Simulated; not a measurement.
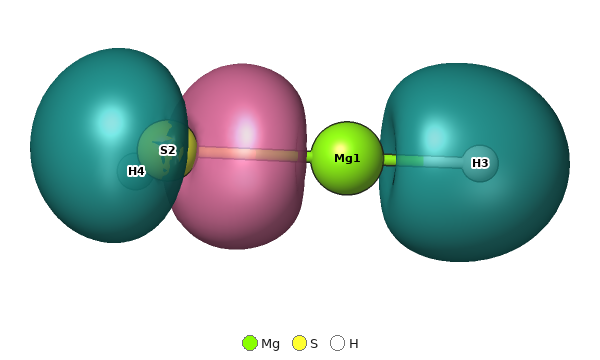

Figure 1: H₂MgS. The HOMO−1 at ±0.1 Å⁻³ᐟ² (teal and pink are the two phases), seen from one side.

Computed with RKS LDA/def2-mTZVP.

```
atom    x (Å)    y (Å)    z (Å)
  Mg  -0.0380  -0.7964   0.2726
   S  -0.5645   0.9981  -1.0780
   H   0.3413  -2.1254   1.2757
   H   0.3167   1.8634  -0.4907
```

Where does this orbital lie, and at what energy?

By Hirshfeld shares it lies mainly on S2 (about 50 %), H3 (about 30 %) and Mg1 (about 20 %); it is symmetric in the molecular plane (an in-plane orbital: σ, lone-pair or in-plane π type). Its energy is −6.62 eV.

Timing: the LDA/def2-mTZVP relaxation behind this (4 atoms in its input) took 2.3 s of wall time on one thread of Arm Neoverse V2, with a peak memory of 0.1 GiB. The host was shared, and the program was a development build.
